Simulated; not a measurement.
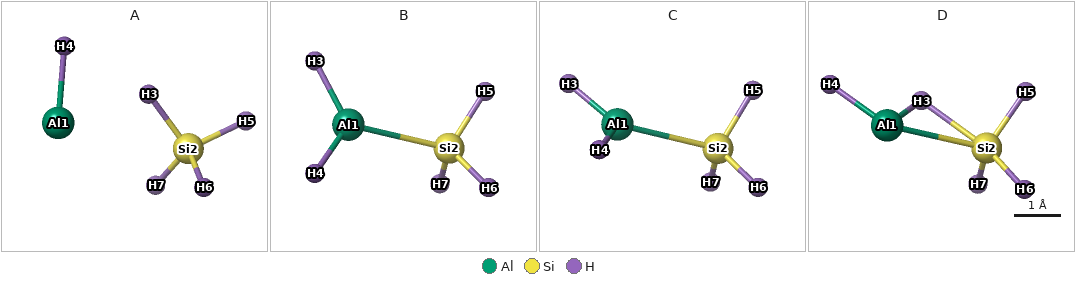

4 geometries from a converged minimum-energy path of AlSiH₅, shuffled. Style: ball-and-stick. Shown at a tilt.

Theory: UKS PBE/def2-SVP. Set-up: 5 movable images; climbing image; force threshold 0.03 eV/Å; iteration limit 60; starting path through a guess of the saddle point.

**Which frame is the transition state?**

D. In order along the path, whose images run from 0 to 6: B (image 0, 0.0 kcal/mol), C (image 1, 0.0 kcal/mol), D (image 4, +38.6 kcal/mol), A (image 6, +27.0 kcal/mol). A hydrogen atom shifts from one atom to another. Breaking: Al1–H3 (1.60 → 1.80 at the top → 2.25 Å). Forming: Si2–H3 (3.56 → 1.84 at the top → 1.53 Å).

Time and hardware: of two timed runs behind this, the shorter took 28 s of wall time and the longer 1.7 min, on 2 threads of Arm Neoverse V1. The hosts were shared, so the times are rough. The program was a development build.
